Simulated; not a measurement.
# HfNH4ClO2: molecular dynamics (part 1 of 5)

HfNH4ClO2, computed with RKS B3LYP-D4/def2-mTZVP.

It belongs to a series of runs on one base structure; here: dynamics from the last frame of an earlier run. Figures and captions count atoms from 1; the log counts them from 0 in places.

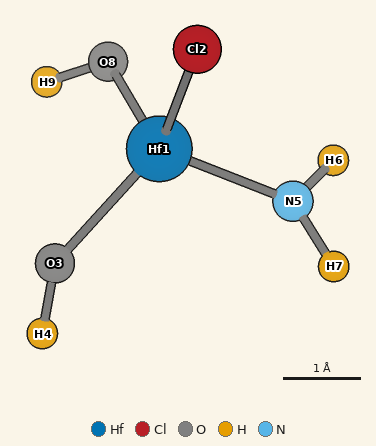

Fig. 1: The starting structure (ball-and-stick view, seen at a tilt; atoms are numbered from 1 in the order of the input). Sticks mark near contacts. Bond lengths as drawn: Cl–Hf 2.46 Å, Hf–N 2.00 Å, Hf–O 1.96 to 2.04 Å, H–N 1.02 to 1.08 Å and H–O 1.00 to 1.03 Å.

## The input
```yaml
crystal:
  periodic: [false, false, false]
  atoms:
    - { symbol: Hf, position_ang: [-0.029869, -0.011934, 0.125445] }
    - { symbol: Cl, position_ang: [-0.160566, 0.20379, 2.576614] }
    - { symbol: O, position_ang: [1.689808, -0.345974, -0.910188] }
    - { symbol: H, position_ang: [2.201381, -0.083539, -1.733311] }
    - { symbol: "N", position_ang: [-0.92627, 1.608398, -0.625704] }
    - { symbol: H, position_ang: [-1.919719, 1.582215, -0.850466] }
    - { symbol: H, position_ang: [-0.493176, 2.589085, -0.72596] }
    - { symbol: O, position_ang: [-1.0981, -1.520707, -0.518935] }
    - { symbol: H, position_ang: [-0.75024, -2.176946, -1.229137] }
basis:
  gaussian: { orbitals: def2-mTZVP }
hamiltonian:
  xc: b3lyp
  dispersion: d4
md:
  timestep: 0.25
  n_steps: 150
  ensemble: nvt_langevin
  temperature: 300.0
  initial_velocities: maxwell_boltzmann
  seed: 775056
  friction: 0.02
```

Command:
```bash
dft run input.yaml --threads 4 --pin off --max-ram 5120MiB --backend cpu --events-out ev --progress --plain --runs-dir out
```

## What the program printed
```
Engine: dft, aarch64-unknown-linux-gnu
Functional definition: B3LYP
  parameter a0 = 0.2
  parameter ax = 0.72
  parameter ac = 0.81
  exchange = (1 - a0 - ax)*slater_x + ax*b88_x + a0*exact_x
  correlation = (1 - ac)*vwn_rpa_c + ac*lyp_c
1204 factors; their error is unknown
mean field evaluation 1: about -19467.1732 eV, gradient 1.1e2 eV
mean field evaluation 2: about -19333.5804 eV, gradient 2.7e2 eV
mean field evaluation 4: about -19487.2183 eV, gradient 2.0e1 eV
mean field evaluation 8: about -19488.0333 eV, gradient 1.4e-1 eV
mean field evaluation 16: about -19488.0968 eV, gradient 3.8e-4 eV
mean field -19488.09678589 eV, -716.1743473751 hartree, gradient 5.7e-5 eV, S^2 0.000000; 0 other end points of the search recorded, 0 dependent functions left out
the calculation of the forces begins
reference -19488.09707256 eV, -716.1743579101 hartree; 28, 28 occupied and 109, 109 virtual orbitals, 1204 factors
md step     0: t =     0.00 fs  T =   266.7 K  F+E_penalty+E_count = -19488.37506774 eV  E_kin = 0.310224 eV  (29 SCF iters)
these checks for a lower state are left out or cut short: starts, cluster_reference, orbital_swaps, neighbouring_geometries, increment
1204 factors; their error is unknown
mean field -19488.09890918 eV, -716.1744254045 hartree, gradient 2.5e-5 eV, S^2 0.000000; 0 other end points of the search recorded, 0 dependent functions left out
the calculation of the forces begins
reference -19488.09919572 eV, -716.1744359347 hartree; 28, 28 occupied and 109, 109 virtual orbitals, 1204 factors
md step     1: t =     0.25 fs  T =   275.4 K  F+E_penalty+E_count = -19488.37696485 eV  E_kin = 0.320410 eV  (32 SCF iters)
[... from here on the SCF iterations and repeated set-up lines of each step are left out, up to the last step ...]
md step     2: t =     0.50 fs  T =   294.4 K  F+E_penalty+E_count = -19488.38848490 eV  E_kin = 0.342530 eV  (32 SCF iters)
md step     3: t =     0.75 fs  T =   289.8 K  F+E_penalty+E_count = -19488.40654045 eV  E_kin = 0.337091 eV  (31 SCF iters)
md step     4: t =     1.00 fs  T =   289.9 K  F+E_penalty+E_count = -19488.42775051 eV  E_kin = 0.337199 eV  (32 SCF iters)
md step     5: t =     1.25 fs  T =   332.7 K  F+E_penalty+E_count = -19488.45054424 eV  E_kin = 0.387004 eV  (32 SCF iters)
md step     6: t =     1.50 fs  T =   356.0 K  F+E_penalty+E_count = -19488.47220073 eV  E_kin = 0.414093 eV  (32 SCF iters)
md step     7: t =     1.75 fs  T =   349.4 K  F+E_penalty+E_count = -19488.48856681 eV  E_kin = 0.406469 eV  (33 SCF iters)
md step     8: t =     2.00 fs  T =   353.2 K  F+E_penalty+E_count = -19488.49938780 eV  E_kin = 0.410940 eV  (33 SCF iters)
md step     9: t =     2.25 fs  T =   346.2 K  F+E_penalty+E_count = -19488.50398054 eV  E_kin = 0.402780 eV  (33 SCF iters)
md step    10: t =     2.50 fs  T =   328.4 K  F+E_penalty+E_count = -19488.50072901 eV  E_kin = 0.382052 eV  (33 SCF iters)
md step    11: t =     2.75 fs  T =   330.5 K  F+E_penalty+E_count = -19488.49097926 eV  E_kin = 0.384516 eV  (32 SCF iters)
md step    12: t =     3.00 fs  T =   335.8 K  F+E_penalty+E_count = -19488.47570667 eV  E_kin = 0.390674 eV  (34 SCF iters)
md step    13: t =     3.25 fs  T =   311.7 K  F+E_penalty+E_count = -19488.45679746 eV  E_kin = 0.362610 eV  (34 SCF iters)
md step    14: t =     3.50 fs  T =   299.9 K  F+E_penalty+E_count = -19488.43960698 eV  E_kin = 0.348863 eV  (34 SCF iters)
md step    15: t =     3.75 fs  T =   278.4 K  F+E_penalty+E_count = -19488.42846162 eV  E_kin = 0.323919 eV  (34 SCF iters)
md step    16: t =     4.00 fs  T =   268.6 K  F+E_penalty+E_count = -19488.42455646 eV  E_kin = 0.312458 eV  (33 SCF iters)
md step    17: t =     4.25 fs  T =   264.2 K  F+E_penalty+E_count = -19488.42679311 eV  E_kin = 0.307395 eV  (31 SCF iters)
md step    18: t =     4.50 fs  T =   272.9 K  F+E_penalty+E_count = -19488.43723273 eV  E_kin = 0.317427 eV  (32 SCF iters)
md step    19: t =     4.75 fs  T =   295.0 K  F+E_penalty+E_count = -19488.45647639 eV  E_kin = 0.343145 eV  (33 SCF iters)
md step    20: t =     5.00 fs  T =   300.3 K  F+E_penalty+E_count = -19488.48087838 eV  E_kin = 0.349297 eV  (33 SCF iters)
md step    21: t =     5.25 fs  T =   320.7 K  F+E_penalty+E_count = -19488.50672626 eV  E_kin = 0.373107 eV  (33 SCF iters)
md step    22: t =     5.50 fs  T =   340.9 K  F+E_penalty+E_count = -19488.53072814 eV  E_kin = 0.396603 eV  (33 SCF iters)
md step    23: t =     5.75 fs  T =   361.2 K  F+E_penalty+E_count = -19488.54965453 eV  E_kin = 0.420176 eV  (33 SCF iters)
md step    24: t =     6.00 fs  T =   374.0 K  F+E_penalty+E_count = -19488.56113655 eV  E_kin = 0.435122 eV  (33 SCF iters)
md step    25: t =     6.25 fs  T =   369.5 K  F+E_penalty+E_count = -19488.56383568 eV  E_kin = 0.429900 eV  (33 SCF iters)
md step    26: t =     6.50 fs  T =   353.7 K  F+E_penalty+E_count = -19488.55831889 eV  E_kin = 0.411471 eV  (33 SCF iters)
md step    27: t =     6.75 fs  T =   327.7 K  F+E_penalty+E_count = -19488.54679004 eV  E_kin = 0.381219 eV  (33 SCF iters)
md step    28: t =     7.00 fs  T =   300.5 K  F+E_penalty+E_count = -19488.53166749 eV  E_kin = 0.349588 eV  (33 SCF iters)
md step    29: t =     7.25 fs  T =   278.0 K  F+E_penalty+E_count = -19488.51506002 eV  E_kin = 0.323384 eV  (33 SCF iters)
md step    30: t =     7.50 fs  T =   265.2 K  F+E_penalty+E_count = -19488.49948644 eV  E_kin = 0.308486 eV  (33 SCF iters)
md step    31: t =     7.75 fs  T =   247.4 K  F+E_penalty+E_count = -19488.48757497 eV  E_kin = 0.287757 eV  (33 SCF iters)
md step    32: t =     8.00 fs  T =   231.7 K  F+E_penalty+E_count = -19488.48078397 eV  E_kin = 0.269528 eV  (33 SCF iters)
md step    33: t =     8.25 fs  T =   221.5 K  F+E_penalty+E_count = -19488.47920956 eV  E_kin = 0.257661 eV  (34 SCF iters)
md step    34: t =     8.50 fs  T =   231.5 K  F+E_penalty+E_count = -19488.48303558 eV  E_kin = 0.269335 eV  (33 SCF iters)
md step    35: t =     8.75 fs  T =   241.4 K  F+E_penalty+E_count = -19488.49273411 eV  E_kin = 0.280847 eV  (34 SCF iters)
md step    36: t =     9.00 fs  T =   268.7 K  F+E_penalty+E_count = -19488.50711169 eV  E_kin = 0.312639 eV  (30 SCF iters)
md step    37: t =     9.25 fs  T =   261.6 K  F+E_penalty+E_count = -19488.52241414 eV  E_kin = 0.304285 eV  (33 SCF iters)
md step    38: t =     9.50 fs  T =   289.0 K  F+E_penalty+E_count = -19488.53611034 eV  E_kin = 0.336167 eV  (33 SCF iters)
md step    39: t =     9.75 fs  T =   287.5 K  F+E_penalty+E_count = -19488.54665573 eV  E_kin = 0.334436 eV  (34 SCF iters)
md step    40: t =    10.00 fs  T =   291.2 K  F+E_penalty+E_count = -19488.55429580 eV  E_kin = 0.338802 eV  (33 SCF iters)
md step    41: t =    10.25 fs  T =   275.4 K  F+E_penalty+E_count = -19488.55992722 eV  E_kin = 0.320426 eV  (34 SCF iters)
md step    42: t =    10.50 fs  T =   278.6 K  F+E_penalty+E_count = -19488.56269064 eV  E_kin = 0.324122 eV  (34 SCF iters)
md step    43: t =    10.75 fs  T =   292.7 K  F+E_penalty+E_count = -19488.56201665 eV  E_kin = 0.340459 eV  (34 SCF iters)
md step    44: t =    11.00 fs  T =   286.7 K  F+E_penalty+E_count = -19488.55866281 eV  E_kin = 0.333499 eV  (34 SCF iters)
md step    45: t =    11.25 fs  T =   271.4 K  F+E_penalty+E_count = -19488.55232221 eV  E_kin = 0.315709 eV  (33 SCF iters)
md step    46: t =    11.50 fs  T =   249.9 K  F+E_penalty+E_count = -19488.54380486 eV  E_kin = 0.290738 eV  (34 SCF iters)
md step    47: t =    11.75 fs  T =   238.4 K  F+E_penalty+E_count = -19488.53560732 eV  E_kin = 0.277320 eV  (34 SCF iters)
md step    48: t =    12.00 fs  T =   236.8 K  F+E_penalty+E_count = -19488.52876606 eV  E_kin = 0.275443 eV  (34 SCF iters)
md step    49: t =    12.25 fs  T =   241.4 K  F+E_penalty+E_count = -19488.52355588 eV  E_kin = 0.280873 eV  (34 SCF iters)
md step    50: t =    12.50 fs  T =   236.7 K  F+E_penalty+E_count = -19488.52082851 eV  E_kin = 0.275339 eV  (34 SCF iters)
md step    51: t =    12.75 fs  T =   250.2 K  F+E_penalty+E_count = -19488.52264455 eV  E_kin = 0.291106 eV  (34 SCF iters)
md step    52: t =    13.00 fs  T =   253.4 K  F+E_penalty+E_count = -19488.52817422 eV  E_kin = 0.294823 eV  (34 SCF iters)
md step    53: t =    13.25 fs  T =   269.4 K  F+E_penalty+E_count = -19488.53693705 eV  E_kin = 0.313408 eV  (33 SCF iters)
md step    54: t =    13.50 fs  T =   254.9 K  F+E_penalty+E_count = -19488.54993393 eV  E_kin = 0.296583 eV  (32 SCF iters)
md step    55: t =    13.75 fs  T =   256.8 K  F+E_penalty+E_count = -19488.56664026 eV  E_kin = 0.298763 eV  (34 SCF iters)
md step    56: t =    14.00 fs  T =   279.7 K  F+E_penalty+E_count = -19488.58482680 eV  E_kin = 0.325420 eV  (34 SCF iters)
md step    57: t =    14.25 fs  T =   291.1 K  F+E_penalty+E_count = -19488.60239003 eV  E_kin = 0.338624 eV  (34 SCF iters)
md step    58: t =    14.50 fs  T =   306.2 K  F+E_penalty+E_count = -19488.61693670 eV  E_kin = 0.356198 eV  (34 SCF iters)
md step    59: t =    14.75 fs  T =   310.0 K  F+E_penalty+E_count = -19488.62677165 eV  E_kin = 0.360583 eV  (34 SCF iters)
md step    60: t =    15.00 fs  T =   302.2 K  F+E_penalty+E_count = -19488.63130531 eV  E_kin = 0.351513 eV  (33 SCF iters)
md step    61: t =    15.25 fs  T =   292.6 K  F+E_penalty+E_count = -19488.62952735 eV  E_kin = 0.340446 eV  (34 SCF iters)
md step    62: t =    15.50 fs  T =   322.5 K  F+E_penalty+E_count = -19488.62236765 eV  E_kin = 0.375130 eV  (34 SCF iters)
md step    63: t =    15.75 fs  T =   317.0 K  F+E_penalty+E_count = -19488.61255194 eV  E_kin = 0.368784 eV  (34 SCF iters)
md step    64: t =    16.00 fs  T =   300.8 K  F+E_penalty+E_count = -19488.60214143 eV  E_kin = 0.349987 eV  (34 SCF iters)
md step    65: t =    16.25 fs  T =   290.5 K  F+E_penalty+E_count = -19488.59178036 eV  E_kin = 0.337980 eV  (34 SCF iters)
md step    66: t =    16.50 fs  T =   286.2 K  F+E_penalty+E_count = -19488.58370525 eV  E_kin = 0.332983 eV  (34 SCF iters)
md step    67: t =    16.75 fs  T =   288.5 K  F+E_penalty+E_count = -19488.57871665 eV  E_kin = 0.335643 eV  (34 SCF iters)
md step    68: t =    17.00 fs  T =   273.3 K  F+E_penalty+E_count = -19488.57688806 eV  E_kin = 0.317919 eV  (33 SCF iters)
md step    69: t =    17.25 fs  T =   262.7 K  F+E_penalty+E_count = -19488.57875986 eV  E_kin = 0.305579 eV  (34 SCF iters)
md step    70: t =    17.50 fs  T =   260.0 K  F+E_penalty+E_count = -19488.58407681 eV  E_kin = 0.302518 eV  (33 SCF iters)
md step    71: t =    17.75 fs  T =   243.1 K  F+E_penalty+E_count = -19488.59190321 eV  E_kin = 0.282816 eV  (34 SCF iters)
md step    72: t =    18.00 fs  T =   262.5 K  F+E_penalty+E_count = -19488.60173019 eV  E_kin = 0.305325 eV  (34 SCF iters)
md step    73: t =    18.25 fs  T =   262.4 K  F+E_penalty+E_count = -19488.61174669 eV  E_kin = 0.305271 eV  (31 SCF iters)
md step    74: t =    18.50 fs  T =   266.1 K  F+E_penalty+E_count = -19488.61979683 eV  E_kin = 0.309576 eV  (34 SCF iters)
md step    75: t =    18.75 fs  T =   268.9 K  F+E_penalty+E_count = -19488.62565168 eV  E_kin = 0.312783 eV  (34 SCF iters)
md step    76: t =    19.00 fs  T =   296.0 K  F+E_penalty+E_count = -19488.62868104 eV  E_kin = 0.344324 eV  (34 SCF iters)
md step    77: t =    19.25 fs  T =   287.6 K  F+E_penalty+E_count = -19488.62761503 eV  E_kin = 0.334607 eV  (34 SCF iters)
md step    78: t =    19.50 fs  T =   281.7 K  F+E_penalty+E_count = -19488.62232816 eV  E_kin = 0.327730 eV  (34 SCF iters)
md step    79: t =    19.75 fs  T =   291.2 K  F+E_penalty+E_count = -19488.61370958 eV  E_kin = 0.338741 eV  (34 SCF iters)
md step    80: t =    20.00 fs  T =   286.4 K  F+E_penalty+E_count = -19488.60240238 eV  E_kin = 0.333161 eV  (34 SCF iters)
md step    81: t =    20.25 fs  T =   292.7 K  F+E_penalty+E_count = -19488.58845506 eV  E_kin = 0.340454 eV  (34 SCF iters)
md step    82: t =    20.50 fs  T =   277.3 K  F+E_penalty+E_count = -19488.57249353 eV  E_kin = 0.322545 eV  (34 SCF iters)
md step    83: t =    20.75 fs  T =   256.7 K  F+E_penalty+E_count = -19488.55688127 eV  E_kin = 0.298617 eV  (33 SCF iters)
md step    84: t =    21.00 fs  T =   251.6 K  F+E_penalty+E_count = -19488.54338689 eV  E_kin = 0.292675 eV  (33 SCF iters)
md step    85: t =    21.25 fs  T =   240.6 K  F+E_penalty+E_count = -19488.53318888 eV  E_kin = 0.279873 eV  (34 SCF iters)
md step    86: t =    21.50 fs  T =   238.7 K  F+E_penalty+E_count = -19488.52748000 eV  E_kin = 0.277639 eV  (34 SCF iters)
md step    87: t =    21.75 fs  T =   234.1 K  F+E_penalty+E_count = -19488.52810869 eV  E_kin = 0.272383 eV  (34 SCF iters)
md step    88: t =    22.00 fs  T =   219.2 K  F+E_penalty+E_count = -19488.53620748 eV  E_kin = 0.254959 eV  (34 SCF iters)
md step    89: t =    22.25 fs  T =   242.8 K  F+E_penalty+E_count = -19488.55194572 eV  E_kin = 0.282416 eV  (33 SCF iters)
md step    90: t =    22.50 fs  T =   272.2 K  F+E_penalty+E_count = -19488.57359494 eV  E_kin = 0.316714 eV  (34 SCF iters)
md step    91: t =    22.75 fs  T =   290.6 K  F+E_penalty+E_count = -19488.59615627 eV  E_kin = 0.338013 eV  (34 SCF iters)
md step    92: t =    23.00 fs  T =   310.0 K  F+E_penalty+E_count = -19488.61568350 eV  E_kin = 0.360661 eV  (31 SCF iters)
md step    93: t =    23.25 fs  T =   327.9 K  F+E_penalty+E_count = -19488.63076315 eV  E_kin = 0.381475 eV  (34 SCF iters)
md step    94: t =    23.50 fs  T =   332.8 K  F+E_penalty+E_count = -19488.63956283 eV  E_kin = 0.387214 eV  (34 SCF iters)
md step    95: t =    23.75 fs  T =   325.8 K  F+E_penalty+E_count = -19488.64057217 eV  E_kin = 0.378987 eV  (33 SCF iters)
md step    96: t =    24.00 fs  T =   329.9 K  F+E_penalty+E_count = -19488.63377742 eV  E_kin = 0.383807 eV  (34 SCF iters)
md step    97: t =    24.25 fs  T =   306.7 K  F+E_penalty+E_count = -19488.62027758 eV  E_kin = 0.356767 eV  (34 SCF iters)
md step    98: t =    24.50 fs  T =   300.5 K  F+E_penalty+E_count = -19488.60273840 eV  E_kin = 0.349593 eV  (34 SCF iters)
md step    99: t =    24.75 fs  T =   291.6 K  F+E_penalty+E_count = -19488.58347011 eV  E_kin = 0.339284 eV  (34 SCF iters)
md step   100: t =    25.00 fs  T =   268.5 K  F+E_penalty+E_count = -19488.56462698 eV  E_kin = 0.312311 eV  (34 SCF iters)
md step   101: t =    25.25 fs  T =   255.3 K  F+E_penalty+E_count = -19488.54878454 eV  E_kin = 0.296965 eV  (34 SCF iters)
md step   102: t =    25.50 fs  T =   262.1 K  F+E_penalty+E_count = -19488.53699082 eV  E_kin = 0.304903 eV  (33 SCF iters)
md step   103: t =    25.75 fs  T =   270.3 K  F+E_penalty+E_count = -19488.53018872 eV  E_kin = 0.314397 eV  (34 SCF iters)
md step   104: t =    26.00 fs  T =   254.2 K  F+E_penalty+E_count = -19488.53029408 eV  E_kin = 0.295671 eV  (32 SCF iters)
md step   105: t =    26.25 fs  T =   266.3 K  F+E_penalty+E_count = -19488.53683817 eV  E_kin = 0.309817 eV  (33 SCF iters)
md step   106: t =    26.50 fs  T =   278.5 K  F+E_penalty+E_count = -19488.54841204 eV  E_kin = 0.323979 eV  (32 SCF iters)
md step   107: t =    26.75 fs  T =   279.9 K  F+E_penalty+E_count = -19488.56346578 eV  E_kin = 0.325667 eV  (32 SCF iters)
md step   108: t =    27.00 fs  T =   283.1 K  F+E_penalty+E_count = -19488.57942966 eV  E_kin = 0.329310 eV  (33 SCF iters)
md step   109: t =    27.25 fs  T =   288.4 K  F+E_penalty+E_count = -19488.59544222 eV  E_kin = 0.335514 eV  (33 SCF iters)
md step   110: t =    27.50 fs  T =   301.0 K  F+E_penalty+E_count = -19488.61057426 eV  E_kin = 0.350135 eV  (32 SCF iters)
md step   111: t =    27.75 fs  T =   292.5 K  F+E_penalty+E_count = -19488.62216675 eV  E_kin = 0.340329 eV  (31 SCF iters)
md step   112: t =    28.00 fs  T =   297.0 K  F+E_penalty+E_count = -19488.62869535 eV  E_kin = 0.345521 eV  (34 SCF iters)
md step   113: t =    28.25 fs  T =   307.3 K  F+E_penalty+E_count = -19488.63006757 eV  E_kin = 0.357543 eV  (34 SCF iters)
md step   114: t =    28.50 fs  T =   305.7 K  F+E_penalty+E_count = -19488.62698081 eV  E_kin = 0.355621 eV  (34 SCF iters)
md step   115: t =    28.75 fs  T =   287.9 K  F+E_penalty+E_count = -19488.62029144 eV  E_kin = 0.334936 eV  (34 SCF iters)
md step   116: t =    29.00 fs  T =   286.6 K  F+E_penalty+E_count = -19488.61080518 eV  E_kin = 0.333391 eV  (34 SCF iters)
md step   117: t =    29.25 fs  T =   292.7 K  F+E_penalty+E_count = -19488.59973832 eV  E_kin = 0.340473 eV  (34 SCF iters)
md step   118: t =    29.50 fs  T =   263.7 K  F+E_penalty+E_count = -19488.58786275 eV  E_kin = 0.306798 eV  (34 SCF iters)
md step   119: t =    29.75 fs  T =   267.7 K  F+E_penalty+E_count = -19488.57749064 eV  E_kin = 0.311436 eV  (34 SCF iters)
md step   120: t =    30.00 fs  T =   267.1 K  F+E_penalty+E_count = -19488.56959534 eV  E_kin = 0.310697 eV  (34 SCF iters)
md step   121: t =    30.25 fs  T =   254.4 K  F+E_penalty+E_count = -19488.56366579 eV  E_kin = 0.295990 eV  (34 SCF iters)
md step   122: t =    30.50 fs  T =   254.6 K  F+E_penalty+E_count = -19488.56122690 eV  E_kin = 0.296176 eV  (34 SCF iters)
md step   123: t =    30.75 fs  T =   246.1 K  F+E_penalty+E_count = -19488.56380450 eV  E_kin = 0.286275 eV  (33 SCF iters)
md step   124: t =    31.00 fs  T =   243.9 K  F+E_penalty+E_count = -19488.57075250 eV  E_kin = 0.283794 eV  (34 SCF iters)
md step   125: t =    31.25 fs  T =   278.2 K  F+E_penalty+E_count = -19488.58150544 eV  E_kin = 0.323693 eV  (34 SCF iters)
md step   126: t =    31.50 fs  T =   285.5 K  F+E_penalty+E_count = -19488.59553083 eV  E_kin = 0.332168 eV  (34 SCF iters)
md step   127: t =    31.75 fs  T =   294.6 K  F+E_penalty+E_count = -19488.61087208 eV  E_kin = 0.342730 eV  (33 SCF iters)
md step   128: t =    32.00 fs  T =   313.8 K  F+E_penalty+E_count = -19488.62598137 eV  E_kin = 0.365075 eV  (34 SCF iters)
md step   129: t =    32.25 fs  T =   327.2 K  F+E_penalty+E_count = -19488.63920311 eV  E_kin = 0.380665 eV  (34 SCF iters)
md step   130: t =    32.50 fs  T =   348.0 K  F+E_penalty+E_count = -19488.64863512 eV  E_kin = 0.404867 eV  (31 SCF iters)
md step   131: t =    32.75 fs  T =   347.0 K  F+E_penalty+E_count = -19488.65290162 eV  E_kin = 0.403705 eV  (34 SCF iters)
md step   132: t =    33.00 fs  T =   339.1 K  F+E_penalty+E_count = -19488.65201068 eV  E_kin = 0.394530 eV  (34 SCF iters)
md step   133: t =    33.25 fs  T =   321.9 K  F+E_penalty+E_count = -19488.64614239 eV  E_kin = 0.374483 eV  (34 SCF iters)
md step   134: t =    33.50 fs  T =   300.1 K  F+E_penalty+E_count = -19488.63636762 eV  E_kin = 0.349081 eV  (34 SCF iters)
md step   135: t =    33.75 fs  T =   278.1 K  F+E_penalty+E_count = -19488.62458833 eV  E_kin = 0.323540 eV  (34 SCF iters)
md step   136: t =    34.00 fs  T =   280.0 K  F+E_penalty+E_count = -19488.61190936 eV  E_kin = 0.325754 eV  (34 SCF iters)
md step   137: t =    34.25 fs  T =   289.2 K  F+E_penalty+E_count = -19488.59981950 eV  E_kin = 0.336397 eV  (34 SCF iters)
md step   138: t =    34.50 fs  T =   285.6 K  F+E_penalty+E_count = -19488.58916071 eV  E_kin = 0.332231 eV  (34 SCF iters)
md step   139: t =    34.75 fs  T =   263.7 K  F+E_penalty+E_count = -19488.58049014 eV  E_kin = 0.306738 eV  (34 SCF iters)
md step   140: t =    35.00 fs  T =   268.9 K  F+E_penalty+E_count = -19488.57682769 eV  E_kin = 0.312859 eV  (34 SCF iters)
md step   141: t =    35.25 fs  T =   294.4 K  F+E_penalty+E_count = -19488.58059757 eV  E_kin = 0.342469 eV  (34 SCF iters)
md step   142: t =    35.50 fs  T =   314.9 K  F+E_penalty+E_count = -19488.58888421 eV  E_kin = 0.366301 eV  (34 SCF iters)
md step   143: t =    35.75 fs  T =   333.2 K  F+E_penalty+E_count = -19488.60103886 eV  E_kin = 0.387602 eV  (34 SCF iters)
md step   144: t =    36.00 fs  T =   341.1 K  F+E_penalty+E_count = -19488.61722329 eV  E_kin = 0.396872 eV  (34 SCF iters)
md step   145: t =    36.25 fs  T =   387.7 K  F+E_penalty+E_count = -19488.63505969 eV  E_kin = 0.451030 eV  (34 SCF iters)
md step   146: t =    36.50 fs  T =   383.7 K  F+E_penalty+E_count = -19488.65270226 eV  E_kin = 0.446427 eV  (34 SCF iters)
md step   147: t =    36.75 fs  T =   419.6 K  F+E_penalty+E_count = -19488.66822826 eV  E_kin = 0.488129 eV  (34 SCF iters)
md step   148: t =    37.00 fs  T =   404.6 K  F+E_penalty+E_count = -19488.68055910 eV  E_kin = 0.470652 eV  (34 SCF iters)
```

Timing: the B3LYP-D4/def2-mTZVP dynamics run behind this (9 atoms in its input) took 6.3 min (wall time) on 4 threads of Arm Neoverse V1, with a peak memory of 0.35 GiB. The host was shared with other jobs. The program was a development build.
